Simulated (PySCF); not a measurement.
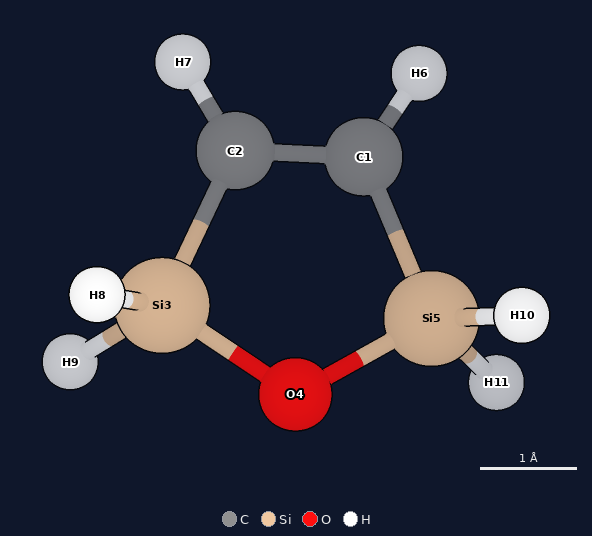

Fig. 1: The input geometry of the first run (ball-and-stick view, seen at a tilt; atoms are numbered from 1 in the order of the input). Bond lengths as drawn: C–C 1.35 Å, C–H 1.10 Å, C–Si 1.88 Å, H–Si 1.49 Å and O–Si 1.68 Å.

## Two runs on C2H6OSi2

System: C2H6OSi2, SMILES C1=C[SiH2]O[SiH2]1.
Method of the first run: GIAO PBE0/6-31G* NMR shielding, non-relativistic, gas phase (PySCF 2.14.0).

The geometry comes from this level: PBE0-D3(BJ)/def2-SVP. Text and figures count atoms from 1; the logs count them from 0 in places.

Input file, the first run:
```
{"job": {"kind": "nmr", "xc": "PBE0", "basis": "6-31G*", "pop": true}, "charge": 0, "multiplicity": 1}
C     -1.328378     1.119779     0.143466
C     -0.057795     1.395201    -0.217951
Si     0.966656    -0.144654    -0.560029
O     -0.195473    -1.313391    -0.251847
Si    -1.699749    -0.723574     0.196941
H     -2.039536     1.923046     0.375409
H      0.299385     2.430563    -0.289825
H      1.452536    -0.229180    -1.968529
H      2.133840    -0.293493     0.357907
H     -2.750635    -1.143369    -0.775873
H     -2.083790    -1.210166     1.554366
```

The first line tells a small driver script what to run in PySCF; the rest is the geometry in Å.

Command:
```bash
OMP_NUM_THREADS=1 python <driver script> task.json out
```

Hardware: 1 CPU thread, shared host.

Output (the first run):
```
coarse grid: 10232 points
cycle   1  E = -733.5681527683  dE =  4.873e-01  |g| = 7.377e-01  |ddm| = 3.059e+00
cycle   2  E = -733.3669466685  dE =  2.012e-01  |g| = 1.239e+00  |ddm| = 1.585e+00
cycle   3  E = -733.6761537663  dE = -3.092e-01  |g| = 1.056e-01  |ddm| = 1.095e+00
cycle   4  E = -733.6784549273  dE = -2.301e-03  |g| = 4.471e-02  |ddm| = 1.404e-01
cycle   5  E = -733.6790253249  dE = -5.704e-04  |g| = 3.771e-03  |ddm| = 4.861e-02
cycle   6  E = -733.6790295951  dE = -4.270e-06  |g| = 7.409e-04  |ddm| = 6.396e-03
final grid: 89712 points
cycle   7  E = -733.6213420864  dE = -5.575e-06  |g| = 6.577e-03  |ddm| = 1.166e-02
cycle   8  E = -733.6213308002  dE =  1.129e-05  |g| = 9.773e-03  |ddm| = 1.385e-02
cycle   9  E = -733.6213525450  dE = -2.174e-05  |g| = 9.902e-04  |ddm| = 8.178e-03
cycle  10  E = -733.6213527613  dE = -2.163e-07  |g| = 5.572e-05  |ddm| = 8.881e-04
cycle  11  E = -733.6213527623  dE = -1.040e-09  |g| = 1.342e-05  |ddm| = 9.843e-05
cycle  12  E = -733.6213527624  dE = -5.070e-11  |g| = 4.203e-06  |ddm| = 2.239e-05
converged SCF energy = -733.6213527624

GIAO shielding tensors (ppm)
atom      isotropic    diamagn.    paramagn.     s11        s22        s33       span
  0 C       48.114     256.980    -208.866    -58.640     26.649    176.333    234.974
  1 C       48.097     257.374    -209.277    -58.660     26.592    176.359    235.019
  2 Si     405.661     882.382    -476.721    347.188    384.697    485.098    137.910
  3 O      324.361     392.383     -68.022    265.832    341.115    366.137    100.305
  4 Si     405.604     882.217    -476.613    347.068    384.719    485.024    137.955
  5 H       24.767      28.394      -3.626     22.963     25.299     26.041      3.078
  6 H       24.770      28.962      -4.192     22.962     25.298     26.050      3.088
  7 H       26.380      29.406      -3.026     23.056     24.537     31.547      8.492
  8 H       26.380      29.861      -3.481     23.054     24.534     31.553      8.499
  9 H       26.381      28.836      -2.455     23.055     24.538     31.551      8.496
 10 H       26.381      29.289      -2.908     23.053     24.536     31.552      8.499
```

The input of the second run differs as follows (lines with − go, lines with + come):
```diff
-"basis": "6-31G*"
+"basis": "aug-cc-pVDZ"
```

How does the second run compare with the first run?

The total energy of the second run is 31.8 kcal/mol lower, which measures the change of settings and not a stability. The HOMO goes from −7.89 to −8.01 eV. The LUMO goes from −0.58 to −0.94 eV. The dipole moment goes from 1.77 to 1.59 D. Of all shieldings, the largest change is that of Si3 and Si5, by +15.9 ppm. Diffuse functions give room to the loosely bound empty orbitals, which lowers the LUMO. The SCF takes 13 iterations against 12. The basis functions go from 90 to 177.

Output (the second run):
```
coarse grid: 10232 points
cycle   1  E = -733.5496235713  dE =  5.212e-01  |g| = 7.351e-01  |ddm| = 8.531e+00
cycle   2  E = -733.3139078443  dE =  2.357e-01  |g| = 1.300e+00  |ddm| = 3.229e+00
cycle   3  E = -733.6558273796  dE = -3.419e-01  |g| = 1.084e-01  |ddm| = 1.998e+00
cycle   4  E = -733.6581076124  dE = -2.280e-03  |g| = 5.097e-02  |ddm| = 3.889e-01
cycle   5  E = -733.6588517098  dE = -7.441e-04  |g| = 6.088e-03  |ddm| = 1.579e-01
cycle   6  E = -733.6588627623  dE = -1.105e-05  |g| = 1.128e-03  |ddm| = 2.277e-02
cycle   7  E = -733.6588631499  dE = -3.875e-07  |g| = 1.852e-04  |ddm| = 3.698e-03
final grid: 89712 points
cycle   8  E = -733.6720024337  dE = -6.473e-06  |g| = 6.343e-03  |ddm| = 1.442e-01
cycle   9  E = -733.6719902575  dE =  1.218e-05  |g| = 9.751e-03  |ddm| = 3.845e-02
cycle  10  E = -733.6720121330  dE = -2.188e-05  |g| = 9.963e-04  |ddm| = 2.035e-02
cycle  11  E = -733.6720123486  dE = -2.156e-07  |g| = 9.602e-05  |ddm| = 2.098e-03
cycle  12  E = -733.6720123515  dE = -2.885e-09  |g| = 1.551e-05  |ddm| = 3.538e-04
cycle  13  E = -733.6720123516  dE = -8.208e-11  |g| = 3.883e-06  |ddm| = 6.314e-05
converged SCF energy = -733.6720123516

GIAO shielding tensors (ppm)
atom      isotropic    diamagn.    paramagn.     s11        s22        s33       span
  0 C       42.826     212.248    -169.422    -67.945     19.317    177.105    245.050
  1 C       42.818     213.579    -170.761    -67.949     19.264    177.138    245.087
  2 Si     421.521     890.010    -468.488    356.586    400.685    507.293    150.707
  3 O      318.907     388.383     -69.476    260.919    343.455    352.349     91.430
  4 Si     421.483     889.966    -468.483    356.499    400.693    507.257    150.757
  5 H       23.701      37.671     -13.970     21.126     24.832     25.145      4.019
  6 H       23.704      37.103     -13.400     21.129     24.831     25.151      4.023
  7 H       25.850      26.879      -1.029     22.563     23.968     31.018      8.455
  8 H       25.850      27.380      -1.530     22.561     23.967     31.023      8.462
  9 H       25.851      26.066      -0.215     22.562     23.970     31.022      8.460
 10 H       25.851      26.565      -0.715     22.561     23.969     31.022      8.460
```

The two runs side by side:

```csv
quantity,the first run,the second run
outcome,converged,converged
total energy (hartree),−733.621353,−733.672012
HOMO (eV),−7.89,−8.01
LUMO (eV),−0.58,−0.94
dipole moment (D),1.77,1.59
shielding of C1 (ppm),48.1,42.8
shielding of C2 (ppm),48.1,42.8
shielding of Si3 (ppm),405.7,421.5
shielding of O4 (ppm),324.4,318.9
shielding of Si5 (ppm),405.6,421.5
shielding of H6 (ppm),24.8,23.7
shielding of H7 (ppm),24.8,23.7
SCF iterations,12,13
basis functions,90,177
wall time (shared host),11 s,27 s
```

Hardware for the timed runs behind this: one thread of Arm Neoverse N1. The machines were shared with other jobs.
